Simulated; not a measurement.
# Puckered PAs bilayer from above and from the side

Puckered PAs bilayer; a = 4.274 Å and b = 3.539 Å in the plane. The picture shows the structure after relaxing cell and atoms with PBE with D3(BJ) dispersion.

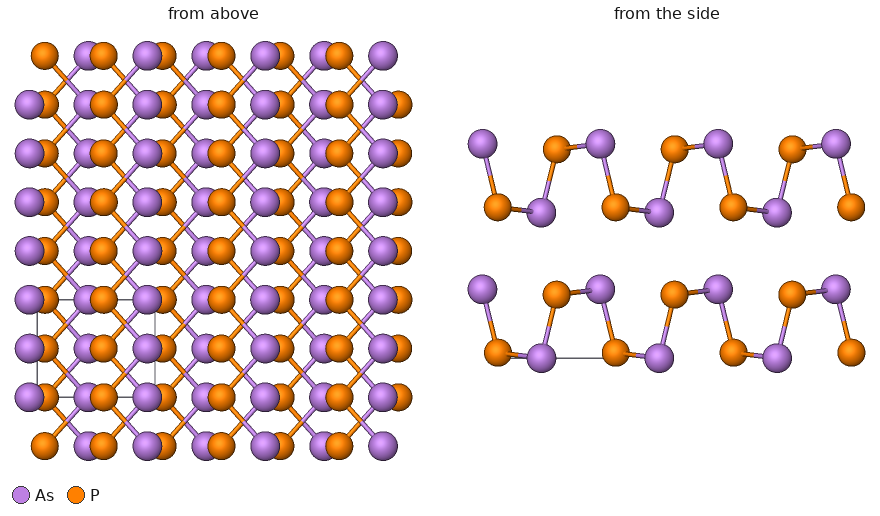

Two layers lie on one another. The gap between them, from the highest nuclei of one to the lowest of the next, measures 2.78 Å, and no bonds cross it. The closest atoms on its two sides are 3.51 Å apart. Each As has three P neighbours, 2.37–2.38 Å away. Around each P lie three As, 2.37–2.38 Å away.

Run time: 3.3 min on 4 threads of AMD EPYC 9R14 (Zen 4), shared host (cell relaxation, PBE-D3(BJ), AsP, 8 atoms, k-mesh 8×10×1, cutoff 420 eV).
